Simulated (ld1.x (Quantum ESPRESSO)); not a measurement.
**Pseudopotential generation for holmium: ultrasoft, PBEsol**

Do these settings give a usable potential? It is generated, then checked for transferability, scattering, ghosts and hardness.

Method: ld1.x (Quantum ESPRESSO) 7.5, PBEsol, scalar-relativistic.

## 1. Settings

The settings as typed:

| Item | Value |
| --- | --- |
| element | holmium (Ho, Z = 67) |
| type | ultrasoft |
| frozen core | [Kr] 4d10 |
| valence charge | 21 |
| reference configuration | 4f11 5s2 5p6 5d0 6s2 6p0 |
| partial waves | 5s (bound): rcut 1.70, rcutus 2.25 bohr; 6s (bound): rcut 1.70, rcutus 2.25 bohr; 5p (bound): rcut 2.00, rcutus 2.10 bohr; 6p (bound, empty): rcut 2.00, rcutus 2.10 bohr; 5d (bound, empty): rcut 3.05, rcutus 4.15 bohr; 5d channel at 3.8 Ry: rcut 3.05, rcutus 4.15 bohr; 4f (bound): rcut 0.55, rcutus 0.60 bohr; 4f channel at 0.4 Ry: rcut 0.55, rcutus 0.60 bohr |
| local potential | all-electron potential smoothed inside 3.10 bohr (lloc = -1) |
| core correction | not asked for |
| augmentation charge | PSQ, inside the norm-conserving radii |

An earlier all-electron run gives the scale for the radii.

All-electron outer shells of the reference configuration (PBEsol, scalar-relativistic, ld1.x):

```json
{"shell": "4p", "level (eV)": "-302.67", "outermost node (bohr)": "0.27", "outermost maximum (bohr)": "0.51"}
{"shell": "4d", "level (eV)": "-159.03", "outermost node (bohr)": "0.25", "outermost maximum (bohr)": "0.53"}
{"shell": "5s", "level (eV)": "-50.42", "outermost node (bohr)": "0.61", "outermost maximum (bohr)": "1.13"}
{"shell": "5p", "level (eV)": "-25.90", "outermost node (bohr)": "0.66", "outermost maximum (bohr)": "1.29"}
{"shell": "6s", "level (eV)": "-3.81", "outermost node (bohr)": "1.54", "outermost maximum (bohr)": "3.43"}
{"shell": "4f", "level (eV)": "-3.19", "outermost node (bohr)": "–", "outermost maximum (bohr)": "0.53"}
{"shell": "6p", "level (eV)": "-1.13", "outermost node (bohr)": "1.90", "outermost maximum (bohr)": "4.75"}
{"shell": "5d", "level (eV)": "-1.06", "outermost node (bohr)": "0.75", "outermost maximum (bohr)": "2.11"}
```

## 2. Generation

File Ho.in:

```
 &input
   title='Ho', zed=67., rel=1, dft='PBESOL', iswitch=3,
   config='[Xe] 4f11 5d0 6s2 6p0',
   nld=4, rlderiv=4.50, eminld=-6.0, emaxld=5.0, deld=0.02
 /
 &inputp
   pseudotype=3, tm=.true., lloc=-1, rcloc=3.10,
   nlcc=.false.,
   which_augfun='PSQ', rmatch_augfun_nc=.true.,
   file_pseudopw='Ho.UPF', file_wfcaegen='ae.wfc', file_wfcncgen='nc.wfc', file_beta='beta', file_chi='chi', file_wfcusgen='us.wfc'
 /
8
5S  1  0   2.00   0.00  1.70  2.25  0.0
6S  2  0   2.00   0.00  1.70  2.25  0.0
5P  2  1   6.00   0.00  2.00  2.10  0.0
6P  3  1   0.00   0.00  2.00  2.10  0.0
5D  3  2   0.00   0.00  3.05  4.15  0.0
5D  3  2   0.00   3.80  3.05  4.15  0.0
4F  4  3  11.00   0.00  0.55  0.60  0.0
4F  4  3   0.00   0.40  0.55  0.60  0.0
 &test
   configts(1)='4f11 5s2 5p6 5d0 6s2 6p0'
 /
```

The run is started by

```bash
ld1.x < Ho.in > Ho.out
```

What the program wrote to Ho.out (without the banner and most projector matrices):

```text
     Program LD1 v.7.5
     --------------------------- All-electron run ----------------------------

     Ho
     scalar relativistic calculation

     atomic number is 67.00
     dft =PBESOL   lsd =0 sic =0 latt =0  beta=0.20 tr2=1.0E-14
     Exchange-correlation= PBESOL
                           (   1   4  10   8   0   0   0)
     mesh =1265 r(mesh) =  99.01857 a.u. xmin = -7.00 dx = 0.01250
     1 Ry =  13.60569312 eV, c = 137.03599908

     n l     nl                  e(Ry)          e(Ha)          e(eV)
     1 0     1S 1( 2.00)     -4077.6071     -2038.8036    -55478.6712
     2 0     2S 1( 2.00)      -682.0641      -341.0320     -9279.9548
     2 1     2P 1( 6.00)      -604.2869      -302.1434     -8221.7421
     3 0     3S 1( 2.00)      -152.3181       -76.1590     -2072.3932
     3 1     3P 1( 6.00)      -128.5556       -64.2778     -1749.0882
     4 0     4S 1( 2.00)       -30.0656       -15.0328      -409.0635
     4 1     4P 1( 6.00)       -22.2458       -11.1229      -302.6697
     3 2     3D 1(10.00)       -98.4044       -49.2022     -1338.8605
     5 0     5S 1( 2.00)        -3.7056        -1.8528       -50.4178
     5 1     5P 1( 6.00)        -1.9033        -0.9517       -25.8962
     4 2     4D 1(10.00)       -11.6885        -5.8443      -159.0303
     4 3     4F 1(11.00)        -0.2342        -0.1171        -3.1868
     5 2     5D 1( 0.00)        -0.0778        -0.0389        -1.0587
     6 0     6S 1( 2.00)        -0.2797        -0.1399        -3.8059
     6 1     6P 1( 0.00)        -0.0828        -0.0414        -1.1269

     final scf error:  9.6E-15 reached in  30 iterations

     Etot =  -25224.498643 Ry,  -12612.249321 Ha, -343196.787715 eV

     Ekin =   27281.050654 Ry,   13640.525327 Ha,  371177.603276 eV
     Encl =  -61828.697018 Ry,  -30914.348509 Ha, -841222.277822 eV
     Eh   =    9855.420429 Ry,    4927.710215 Ha,  134089.825957 eV
     Exc  =    -532.272708 Ry,    -266.136354 Ha,   -7241.939126 eV

     normalization and overlap integrals

     s(1S/1S) =  1.000000  <r> =   0.0207  <r2> =    0.0006  r(max) =   0.0132
     s(2S/2S) =  1.000000  <r> =   0.0881  <r2> =    0.0092  r(max) =   0.0749
     s(2P/2P) =  1.000000  <r> =   0.0781  <r2> =    0.0074  r(max) =   0.0605
     s(3S/3S) =  1.000000  <r> =   0.2299  <r2> =    0.0604  r(max) =   0.2113
     s(3P/3P) =  1.000000  <r> =   0.2289  <r2> =    0.0607  r(max) =   0.2086
     s(4S/4S) =  1.000000  <r> =   0.5189  <r2> =    0.3040  r(max) =   0.4821
     s(4P/4P) =  1.000000  <r> =   0.5503  <r2> =    0.3446  r(max) =   0.5068
     s(3D/3D) =  1.000000  <r> =   0.2079  <r2> =    0.0507  r(max) =   0.1687
     s(5S/5S) =  1.000000  <r> =   1.2765  <r2> =    1.8369  r(max) =   1.1278
     s(5P/5P) =  1.000000  <r> =   1.5214  <r2> =    2.6431  r(max) =   1.2941
     s(4D/4D) =  1.000000  <r> =   0.5966  <r2> =    0.4134  r(max) =   0.5261
     s(4F/4F) =  1.000001  <r> =   0.8560  <r2> =    1.0308  r(max) =   0.5261
     s(5D/5D) =  1.000000  <r> =   3.5465  <r2> =   16.4025  r(max) =   2.1071
     s(6S/6S) =  1.000000  <r> =   4.0473  <r2> =   18.6789  r(max) =   3.4308
     s(6P/6P) =  1.000000  <r> =   5.8534  <r2> =   39.7455  r(max) =   4.7484

     ------------------------ End of All-electron run ------------------------

     --------------------- Generating US pseudopotential ---------------------

      Generating local potential from pseudized AE potential:
      Matching radius rcloc =   3.1000

      Local pseudo, rcloc= 3.066 Estimated cut-off energy=     2.56 Ry
      Wfc-us  5S rcutus= 2.271  Estimated cut-off energy=    10.94 Ry
      Wfc-us  6S rcutus= 2.271  Estimated cut-off energy=    22.26 Ry
      Wfc-us  5P rcutus= 2.107  Estimated cut-off energy=    18.73 Ry
      Wfc-us  6P rcutus= 2.107  Estimated cut-off energy=    32.10 Ry
      Wfc-us  5D rcutus= 4.138  Estimated cut-off energy=     6.69 Ry
      Wfc-us  5D rcutus= 4.138  Estimated cut-off energy=     5.89 Ry
      Wfc-us  4F rcutus= 0.604  Estimated cut-off energy=   420.93 Ry
      Wfc-us  4F rcutus= 0.604  Estimated cut-off energy=   422.57 Ry

     Q pseudized with Bessel functions
     Expected ecutrho=    1900.4333 due to l1=  3   l2=  3

     ------------------- End of pseudopotential generation -------------------

     [... the all-electron block is printed once more ...]


     Computing logarithmic derivative in   4.48876
     Computing logarithmic derivative in   4.48876
     Computing the partial wave expansion
     R is outside the sphere for l=    0 j= 0.00
     R is outside the sphere for l=    0 j= 0.00
     R is outside the sphere for l=    1 j= 0.00
     R is outside the sphere for l=    1 j= 0.00
     R is outside the sphere for l=    2 j= 0.00
     R is outside the sphere for l=    2 j= 0.00
     R is outside the sphere for l=    3 j= 0.00
     R is outside the sphere for l=    3 j= 0.00

     ---------------------- Testing the pseudopotential ----------------------

     Ho
     scalar relativistic calculation

     atomic number is 67.00   valence charge is 21.00
     dft =PBESOL   lsd =0 sic =0 latt =0  beta=0.20 tr2=1.0E-14
     mesh =1265 r(mesh) =  99.01857 xmin = -7.00 dx = 0.01250

     n l     nl             e AE (Ry)        e PS (Ry)    De AE-PS (Ry)
     4 3     4F   1(11.00)       -0.23422       -0.23419       -0.00004
     1 0     5S   1( 2.00)       -3.70564       -3.70561       -0.00003
     2 1     5P   1( 6.00)       -1.90334       -1.90331       -0.00002
     3 2     5D   1( 0.00)       -0.07781       -0.07780       -0.00001
     2 0     6S   1( 2.00)       -0.27972       -0.27972       -0.00000
     3 1     6P   1( 0.00)       -0.08283       -0.08283       -0.00000

     eps = 8.0E-15  iter = 13

     Etot =  -25224.498643 Ry,  -12612.249321 Ha, -343196.787715 eV
     Etotps =  -338.829999 Ry,    -169.414999 Ha,   -4610.016983 eV

     Ekin =     394.720805 Ry,     197.360403 Ha,    5370.450145 eV
     Encl =    -669.009378 Ry,    -334.504689 Ha,   -9102.336300 eV
     Ehrt =     327.052363 Ry,     163.526182 Ha,    4449.774090 eV
     Ecxc =     -32.673155 Ry,     -16.336578 Ha,    -444.540922 eV
     Epseu=    -358.920634 Ry,    -179.460317 Ha,   -4883.363996 eV

     ---------------------- End of pseudopotential test ----------------------
```

Run time: 2.9 s. Hardware: 1 thread of Neoverse-V1, shared host. (Generation and the later configuration tests together.)

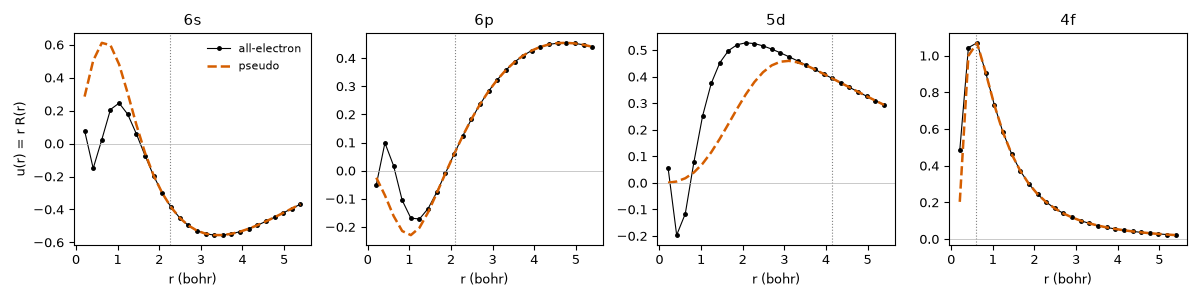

All-electron and pseudo partial waves (6s, 6p, 5d, 4f), with the matching radii dotted. The curves join 26 sampled radii, too few to resolve the innermost nodes.

[end of part 1 of 2]
